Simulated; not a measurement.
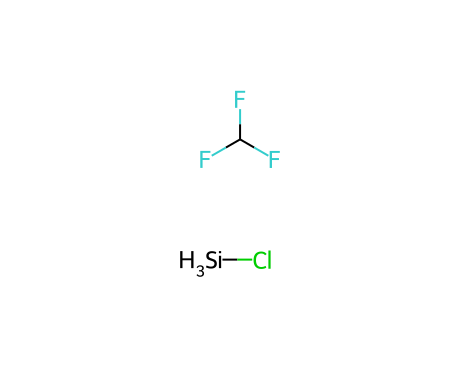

The drawing above gives the connectivity. The geometry was computed by an optimisation with PBE-D4/def2-SVP. No frequency run is at hand to confirm it as a minimum.

What does the molecule look like in three dimensions?

It has 10 atoms: 1 carbon, 4 hydrogen, 1 chlorine, 3 fluorine and 1 silicon (CH4ClF3Si). SMILES: `FC(F)F.[SiH3]Cl`. Judged by distances it falls into 2 fragments: ClH3Si, CHF3. It has no ring. Among its groups: C–F bond, Si–H bond. The point group is C1. Coordination: 1 Si tetrahedral; 1 C tetrahedral.

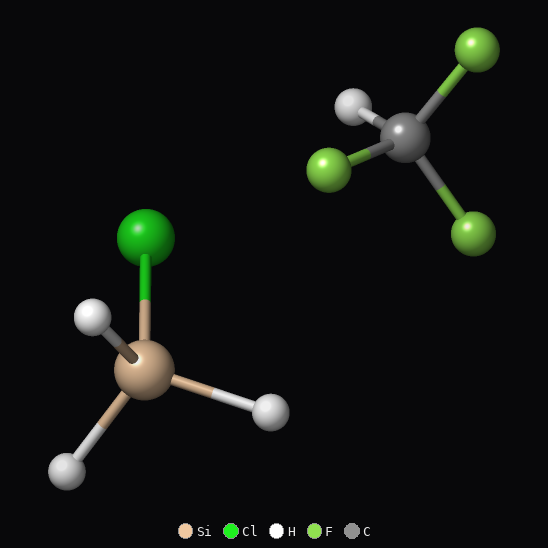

Timing: the calculation behind this (10 atoms in its input) took 20 s (wall time) on one NVIDIA H100 GPU, with 2 threads (processor not recorded). The GPU was shared, so the time is rough. The program was a development build.
